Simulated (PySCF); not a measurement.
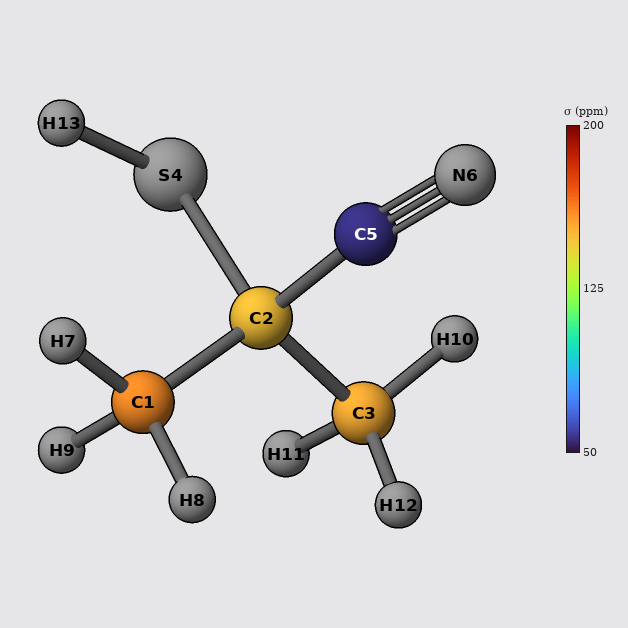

Atoms are coloured by their isotropic NMR shieldings (C only, the others grey). Geometry: a frame of a GFN2-xTB molecular-dynamics simulation, not a minimum. Level of theory: GIAO PBE0/pcSseg-1 NMR shielding, non-relativistic, gas phase (PySCF 2.14.0).

> Which C atom is the most shielded (lowest chemical shift)?

C1 (159.0 ppm).

> Which C atom is the least shielded (highest chemical shift)?

C5 (57.4 ppm).

> How wide is the range of C shifts?

101.6 ppm.

List the isotropic NMR shieldings of the C atoms.

```tsv
atom	σ (ppm)
C1	159.0
C2	147.5
C3	152.4
C5	57.4
```

The PBE0/pcSseg-1 NMR shielding run behind this (13 atoms in its input) took 6.3 s (wall time) on one thread of AMD EPYC 9R45, with a peak memory of 0.71 GiB. The host was shared with other jobs.
